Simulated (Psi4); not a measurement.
## Single-point calculation of CH6Sn

CH6Sn, computed with wB97X-V/def2-SVP, RKS, core potentials def2 (Psi4 1.11).

A bond length was changed on purpose from its optimised value.

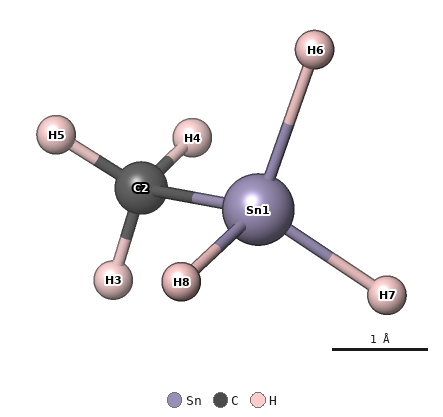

*The structure as given in the input (ball-and-stick view, seen at a tilt; atoms are numbered from 1 in the order of the input). Sticks mark near contacts.*

## Input file (input.inp)
```
memory 1.6 GB

molecule {
  Sn    -0.231761     0.005960    -0.892899
  C     -0.228971    -0.001340     1.252741
  H     -1.242221     0.048930     1.634551
  H      0.322239     0.850590     1.633861
  H      0.234819    -0.905910     1.628181
  H      1.538140    -0.016350    -1.601740
  H     -0.985261     1.353070    -1.498769
  H     -1.022881    -1.314570    -1.508769
  units angstrom
  symmetry c1
}

set basis def2-SVP
set puream true
set e_convergence 1e-09
set d_convergence 1e-08
set scf_type pk
set dft_radial_points 99
set dft_spherical_points 590

energy_value, wavefunction = energy("wb97x-v", return_wfn=True)
```

Launched with:
```bash
psi4 input.inp input.out -n 1
```

## Output
```
Psi4 1.11 release

   => Loading Basis Set <=

    Name: DEF2-SVP
    Role: ORBITAL
    Keyword: BASIS

    !!!  WARNING: ECP capability is in beta. Please check occupations closely.  !!!

         ---------------------------------------------------------
                                   SCF
                              RKS Reference
                        1 Threads,   1525 MiB Core
         ---------------------------------------------------------

  ==> Geometry <==

    Molecular point group: c1
    Full point group: C1

    Geometry (in Angstrom), charge = 0, multiplicity = 1:

       Center              X                  Y                   Z               Mass
    ------------   -----------------  -----------------  -----------------  -----------------
         SN          -0.001962484124     0.000781132027    -0.227885120092   119.902201630000
         C            0.000827515876    -0.006518867973     1.917754879908    12.000000000000
         H           -1.012422484124     0.043751132027     2.299564879908     1.007825032230
         H            0.552037515876     0.845411132027     2.298874879908     1.007825032230
         H            0.464617515876    -0.911088867973     2.293194879908     1.007825032230
         H            1.767938515876    -0.021528867973    -0.936726120092     1.007825032230
         H           -0.755462484124     1.347891132027    -0.833755120092     1.007825032230
         H           -0.793082484124    -1.319748867973    -0.843755120092     1.007825032230

  Running in c1 symmetry.

  Rotational constants: A =      1.52397  B =      0.22853  C =      0.22617 [cm^-1]
  Rotational constants: A =  45687.41891  B =   6851.17420  C =   6780.31949 [MHz]
  Nuclear repulsion =   80.050476062670754

  Charge       = 0
  Multiplicity = 1
  Electrons    = 34
  Nalpha       = 17
  Nbeta        = 17

  ==> Algorithm <==

  SCF Algorithm Type is PK.
  DIIS enabled.
  MOM disabled.
  Fractional occupation disabled.
  Guess Type is SAD.
  Energy threshold   = 1.00e-09
  Density threshold  = 1.00e-08
  Integral threshold = 1.00e-12

  ==> Primary Basis <==

  Basis Set: DEF2-SVP
    Blend: DEF2-SVP
    Number of shells: 34
    Number of basis functions: 70
    Number of Cartesian functions: 73
    Spherical Harmonics?: true
    Max angular momentum: 2

  Core potential: DEF2-SVP
    Number of shells: 4
    Number of ECP primitives: 18
    Number of ECP core electrons: 28
    Max angular momentum: 3

  ==> DFT Potential <==

   => LibXC <=

    Version 7.1.2

   => Composite Functional: WB97X-V <=

    wB97X-V Hyb-GGA Exchange-Correlation Functional

    Deriv               =              1
    GGA                 =           TRUE
    Meta                =          FALSE

    Exchange Hybrid     =           TRUE
    MP2 Hybrid          =          FALSE

   => Exchange-Correlation Functionals <=

    1.0000   wB97X-V range-separated functional

   => Exact (HF) Exchange <=

    0.8330            HF,LR [omega = 0.3000]
    0.1670               HF

   => LibXC Density Thresholds  <==

    XC_HYB_GGA_XC_WB97X_V:  1.00E-14

   => VV10 Non-Local Parameters <=

    VV10 B              =     6.0000E+00
    VV10 C              =     1.0000E-02

   => Molecular Quadrature <=

    Radial Scheme          =       TREUTLER
    Pruning Scheme         =           NONE
    Nuclear Scheme         =       TREUTLER

    Blocking Scheme        =         OCTREE
    BS radius alpha        =              1
    Pruning alpha          =              1
    Radial Points          =             99
    Spherical Points       =            590
    Total Points           =         444270
    Total Blocks           =           3206
    Max Points             =            256
    Max Functions          =             70
    Weights Tolerance      =       1.00E-15

  ==> Integral Setup <==

  Using in-core PK algorithm.
   Calculation information:
      Number of atoms:                   8
      Number of AO shells:              34
      Number of primitives:             65
      Number of atomic orbitals:        73
      Number of basis functions:        70

      Integral cutoff                 1.00e-12
      Number of threads:                 1

  Performing in-core PK
  Using 9266565 doubles for integral storage.
  We computed 175528 shell quartets total.
  Whereas there are 177310 unique shell quartets.

  Computing range-separated integrals for PK
  We computed 175528 wK shell quartets total.
  Whereas there are 177310 wK unique shell quartets.

  ==> DiskJK: Disk-Based J/K Matrices <==

    J tasked:                  Yes
    K tasked:                  Yes
    wK tasked:                 Yes
    Omega:               3.000E-01
    Memory [MiB]:              375
    Schwarz Cutoff:          1E-12

  Cached 100.0% of DFT collocation blocks in 0.751 [GiB].

  Minimum eigenvalue in the overlap matrix is 1.3144107161E-02.
  Reciprocal condition number of the overlap matrix is 2.5220568992E-03.
    Using symmetric orthogonalization.

  ==> Pre-Iterations <==

  SCF Guess: Superposition of Atomic Densities via on-the-fly atomic UHF (no occupation information).

   -------------------------
    Irrep   Nso     Nmo
   -------------------------
     A         70      70
   -------------------------
    Total      70      70
   -------------------------

  ==> Iterations <==

                        Total Energy        Delta E     RMS |[F,P]|

   @RKS iter SAD:  -253.97629329284581   -2.53976e+02   0.00000e+00
   @RKS iter   1:  -255.76770092126179   -1.79141e+00   7.25015e-03 ADIIS/DIIS
   @RKS iter   2:  -255.83276658992656   -6.50657e-02   5.24571e-03 ADIIS/DIIS
   @RKS iter   3:  -255.90560684691209   -7.28403e-02   3.54501e-04 ADIIS/DIIS
   @RKS iter   4:  -255.90606806253334   -4.61216e-04   1.24705e-04 ADIIS/DIIS
   @RKS iter   5:  -255.90612070418780   -5.26417e-05   2.62803e-05 DIIS
   @RKS iter   6:  -255.90612424620545   -3.54202e-06   4.23294e-06 DIIS
   @RKS iter   7:  -255.90612439962308   -1.53418e-07   6.99822e-07 DIIS
   @RKS iter   8:  -255.90612440461715   -4.99406e-09   1.06558e-07 DIIS
   @RKS iter   9:  -255.90612440470250   -8.53504e-11   2.40828e-08 DIIS
   @RKS iter  10:  -255.90612440470622   -3.72324e-12   4.24643e-09 DIIS
  Energy and wave function converged.

  ==> Post-Iterations <==

   Electrons on quadrature grid:
      Ntotal   =   33.9999998192 ; deviation = -1.808e-07

    Orbital Energies [Eh]
    ---------------------

    Doubly Occupied:

       1A    -10.282383     2A     -5.201329     3A     -3.548836
       4A     -3.548392     5A     -3.547646     6A     -1.135734
       7A     -1.134234     8A     -1.132349     9A     -1.129161
      10A     -1.129115    11A     -0.816568    12A     -0.618956
      13A     -0.517051    14A     -0.516391    15A     -0.416581
      16A     -0.403525    17A     -0.391348

    Virtual:

      18A      0.097916    19A      0.101558    20A      0.130687
      21A      0.144775    22A      0.182621    23A      0.216115
      24A      0.217871    25A      0.295339    26A      0.312610
      27A      0.330842    28A      0.360827    29A      0.409700
      30A      0.410301    31A      0.539623    32A      0.543685
      33A      0.559776    34A      0.650639    35A      0.652348
      36A      0.689810    37A      0.766186    38A      0.775620
      39A      0.781071    40A      0.814553    41A      0.862809
      42A      0.913192    43A      0.995625    44A      1.312592
      45A      1.314614    46A      1.498304    47A      1.597402
      48A      1.597990    49A      1.648545    50A      1.688168
      51A      1.729609    52A      1.759486    53A      1.831724
      54A      1.888165    55A      1.890619    56A      1.925427
      57A      2.022879    58A      2.035172    59A      2.076630
      60A      2.085456    61A      2.341323    62A      2.553524
      63A      2.553853    64A      2.822432    65A      3.049198
      66A      3.049709    67A     14.983687    68A     15.019409
      69A     15.401628    70A     52.058231

    Final Occupation by Irrep:
              A
    DOCC [    17 ]
    NA   [    17 ]
    NB   [    17 ]

  @RKS Final Energy:  -255.90612440470622

   => Energetics <=

    Nuclear Repulsion Energy =             80.0504760626707537
    One-Electron Energy =                -590.0640575001104935
    Two-Electron Energy =                 271.2378110992709139
    DFT Exchange-Correlation Energy =     -17.2609883692925585
    Empirical Dispersion Energy =           0.0000000000000000
    VV10 Nonlocal Energy =                  0.1306343027551202
    Total Energy =                       -255.9061244047062189

Computation Completed

Properties will be evaluated at   0.000000,   0.000000,   0.000000 [a0]

Properties computed using the SCF density matrix

 Multipole Moments:

 ------------------------------------------------------------------------------------
     Multipole            Electronic (a.u.)      Nuclear  (a.u.)        Total (a.u.)
 ------------------------------------------------------------------------------------

 L = 1.  Multiply by 2.5417464519 to convert [e a0] to [Debye]
 Dipole X            :         -0.5431921            0.3503865           -0.1928057
 Dipole Y            :          0.0716347           -0.0703763            0.0012585
 Dipole Z            :        -19.9612151           20.3532100            0.3919949
 Magnitude           :                                                    0.4368474

 ------------------------------------------------------------------------------------

	total time  =        118 seconds =       1.97 minutes

    Psi4 run time: 0:01:57.97
```

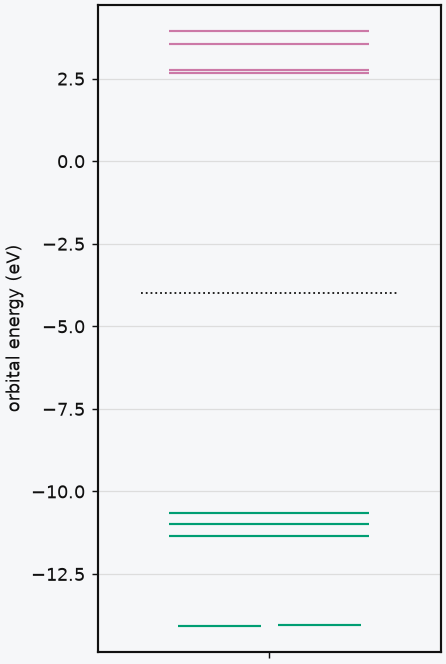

*Orbital energies near the frontier; the dotted line parts filled from empty levels, and levels within 0.02 eV of each other stand side by side.*

Highest filled −10.65 eV, lowest empty 2.66 eV, 13.31 eV apart.

## Summary

| quantity | value |
| --- | --- |
| outcome | converged |
| total energy | −255.906124 hartree |
| basis functions | 70 |
| HOMO | −10.65 eV |
| LUMO | 2.66 eV |
| dipole moment | 1.11 D |
| hardware | 1 thread of Intel Xeon @ 2.90GHz (Ice Lake), 192 GiB of memory available, shared host |
| wall time | 2 min |
| peak memory | 1.1 GiB |
